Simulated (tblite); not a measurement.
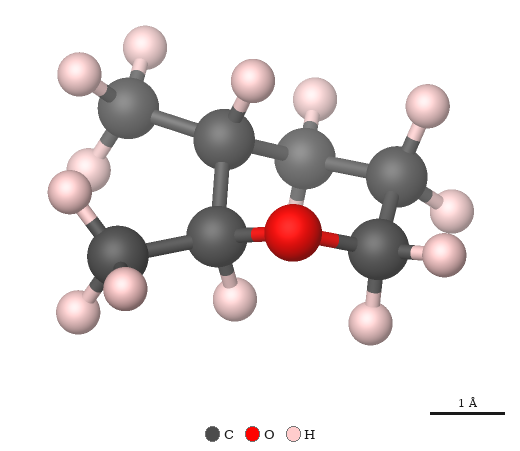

C₇H₁₄O, before the relaxation. A ball-and-stick model, seen from a free direction.

The calculation used tblite 0.8.0, GFN2-xTB geometry optimisation, gas phase.

```xyz
22

C     1.8885   -0.9616    0.2916
C     0.7597   -0.1254   -0.2535
C     0.7285    1.2804    0.3303
C    -0.3778    1.9802   -0.4829
C    -1.6393    1.1715   -0.5693
O    -1.4526   -0.1635   -0.9052
C    -0.6167   -0.6779    0.0837
C    -0.6540   -2.1579    0.2293
H     2.0581   -1.8504   -0.3645
H     1.7066   -1.3111    1.3314
H     2.8196   -0.3641    0.2049
H     0.8662    0.0092   -1.3475
H     1.6784    1.7986    0.2855
H     0.3553    1.2476    1.3724
H     0.0324    2.3106   -1.4420
H    -0.6234    2.9080    0.1009
H    -2.1100    1.1813    0.4398
H    -2.3802    1.6634   -1.2457
H    -0.9745   -0.2379    1.0581
H    -1.5728   -2.5562   -0.2290
H    -0.7020   -2.4382    1.3123
H     0.1995   -2.6870   -0.2015
```

Q: Where does the relaxation end?

A: Over 96 geometry steps the energy falls by 83.8 kJ/mol. The atom that moves furthest after the best rigid fit is H22 (1.20 Å). Largest moves by element: H 1.20 Å, C 0.45 Å, O 0.34 Å. Some distances before and after: C7–C8 1.488 → 1.524 Å, C1–H9 1.118 → 1.086 Å, C4–C5 1.501 → 1.528 Å, O6–C7 1.393 → 1.419 Å. Among the angles between lasting bonds that change: O6–C7–C8 114.9° → 106.4°, C5–O6–C7 105.3° → 112.8°, C2–C3–C4 103.4° → 110.1°. Among other motions, torsion angles change about C7–C8 by about 30°, C2–C7 by about 30°. The run took 0.65 s on 1 thread of Arm Neoverse V1, on a shared host.

The structure at the end:

```xyz
22

C     1.8782   -0.8433    0.6956
C     0.7848   -0.1662   -0.1248
C     0.7444    1.3363    0.1760
C    -0.3845    1.9982   -0.6083
C    -1.6918    1.2672   -0.3083
O    -1.6019   -0.1028   -0.6083
C    -0.6060   -0.7674    0.1525
C    -0.7046   -2.2455   -0.2067
H     2.0037   -1.8824    0.4056
H     1.6373   -0.8057    1.7563
H     2.8263   -0.3322    0.5423
H     0.9971   -0.3020   -1.1911
H     1.7025    1.7931   -0.0807
H     0.5790    1.4826    1.2471
H    -0.1772    1.9303   -1.6779
H    -0.4809    3.0506   -0.3382
H    -1.9509    1.4011    0.7555
H    -2.5102    1.6518   -0.9214
H    -0.8352   -0.6359    1.2268
H    -1.7454   -2.5522   -0.1473
H    -0.1180   -2.8494    0.4781
H    -0.3574   -2.4065   -1.2237
```

The end point in the same view:

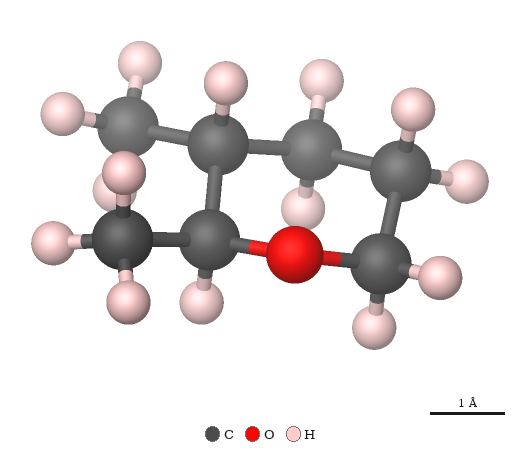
